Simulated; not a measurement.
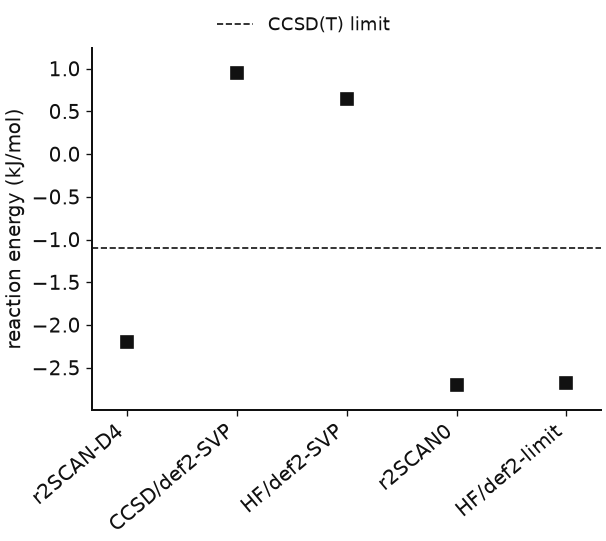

Electronic reaction energy of CH₈AlNOSi ([NH2][Al]([OH])[CH2][SiH3]) + AlH₃ ([AlH3]) → CH₇AlSi ([AlH2][CH2][SiH3]) + AlNH₄O ([NH2][AlH][OH]) (SMILES in brackets) at several levels (functionals in def2-TZVPP unless a basis is named), isolated molecules at PBE0-D4 triple-zeta geometries, minima by their frequencies, no zero-point or thermal terms. The line is frozen-core CCSD(T) at the basis limit (MP2 extrapolated from triple and quadruple zeta, plus CCSD(T) less MP2 in a smaller set). No dispersion term is added to r2SCAN0. The distance of CCSD/def2-SVP and HF/def2-SVP to the limit includes basis error.

> What do zero-point energy and temperature add?

Zero-point change 2.1 kJ/mol; at 298.15 K and 1 bar the CCSD(T) limit plus thermal terms gives an enthalpy of reaction of −0.5 and a free energy of −6.2 kJ/mol (harmonic PBE0-D4 modes, ideal gas).

> Which level comes closest to the line (CCSD(T) limit), and which misses most?

Closest r2SCAN-D4 (−2.2 kJ/mol), against −1.1 kJ/mol; farthest CCSD/def2-SVP (1.0 kJ/mol).

Caveats: one conformer of each flexible molecule.
